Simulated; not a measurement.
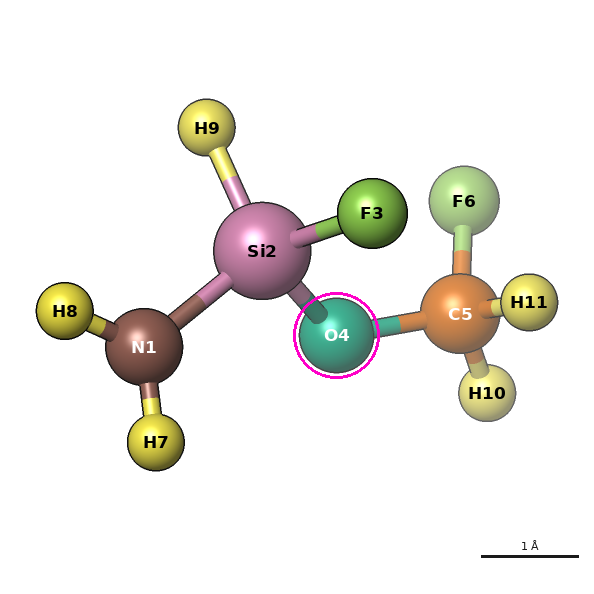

Orthographic view. Atoms fade into the background with distance from the viewer. The computed structure is the end point of a PBE0-D4/def2-TZVP optimisation. No frequency run is at hand to confirm it as a minimum.

Which atoms are bonded to the circled atom?

The circled atom is O4; it is bonded to Si2, C5.

Of C5 and H10, which is nearer the viewer?

C5; the bond to H10 points away from the viewer, so it looks shorter than its 1.09 Å.

What is the shortest path along bonds from the circled atom to H8?

O4–Si2–N1–H8, 3 bonds; through space the two are 3.58 Å apart.

The PBE0-D4/def2-TZVP relaxation behind this (11 atoms in its input) took 51 s on 4 threads of Arm Neoverse V2. The host was shared with other jobs. The program was a development build.
